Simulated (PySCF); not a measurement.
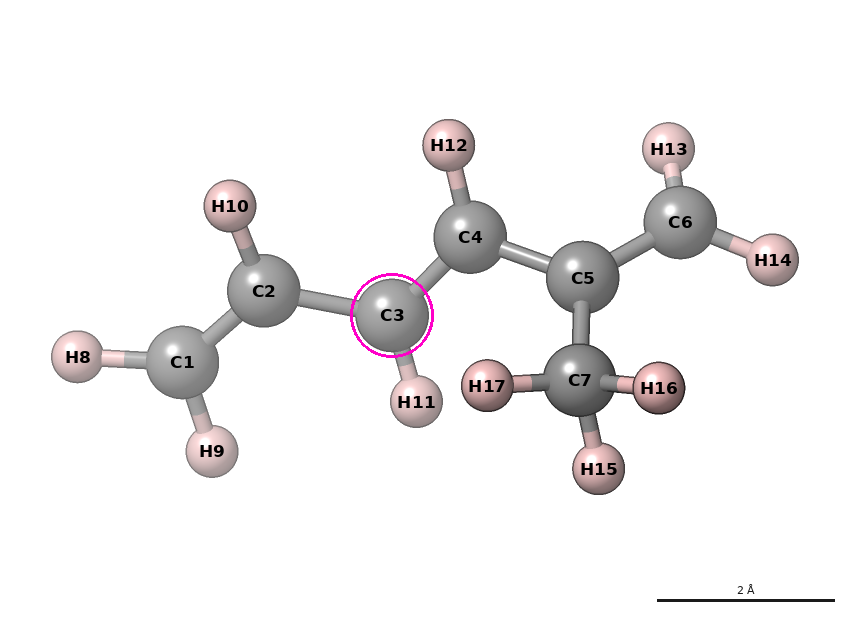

Orthographic view. Distant atoms are faded towards the background colour. Geometry: a frame of a GFN2-xTB molecular-dynamics simulation, not a minimum.

Q: Name the neighbours of the circled atom.

A: The circled atom is C3; it is bonded to C2, C4, H11.

Q: What is the shortest path along bonds from the circled atom to H13?

A: C3–C4–C5–C6–H13, 4 bonds; through space the two are 3.67 Å apart.

Q: Of C6 and H13, which is nearer the viewer?

A: C6; the bond to H13 points away from the viewer, so it looks shorter than its 1.07 Å.

Q: Which two atoms are farthest apart in space?

A: H8 and H14, 8.02 Å.

Timing: the PBE0/pcSseg-1 NMR shielding run behind this (17 atoms in its input) took 49 s on one thread (processor not recorded).
